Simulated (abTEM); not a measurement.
# AgI along [001]: contrast against defocus

AgI in the hexagonal space group P6₃mc; a = 4.698 Å and c = 7.681 Å. Simulated picture (abTEM, multislice) for a parallel beam of 100 keV electrons through 23 Å of crystal, with a spherical aberration of 10 µm and a 35 mrad aperture. Underfocus counts as positive. On the right, the intensity at the marked columns in five pictures at separate settings of the focus.

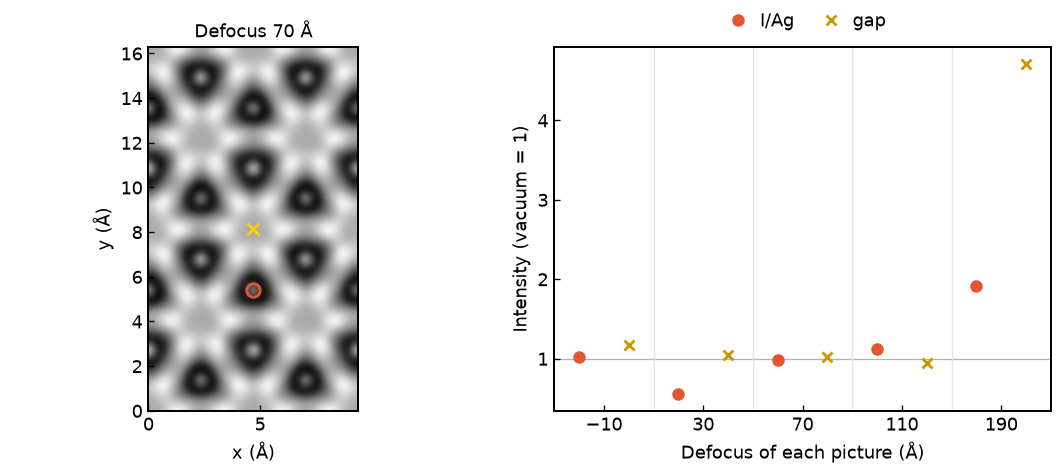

The I/Ag column is dark at a defocus of 30 Å (0.55 of the vacuum level) and bright at 190 Å (1.91). So a spot's brightness alone doesn't tell whether an atom sits there. In the picture shown, the darkest of these places is the I/Ag column (0.98) and the brightest the gap (1.02). The run says nothing on whether this crystal structure is the stable one.

Run time: 8.9 s on 1 thread of Arm Neoverse N1, shared host (abTEM, HRTEM image, AgI).
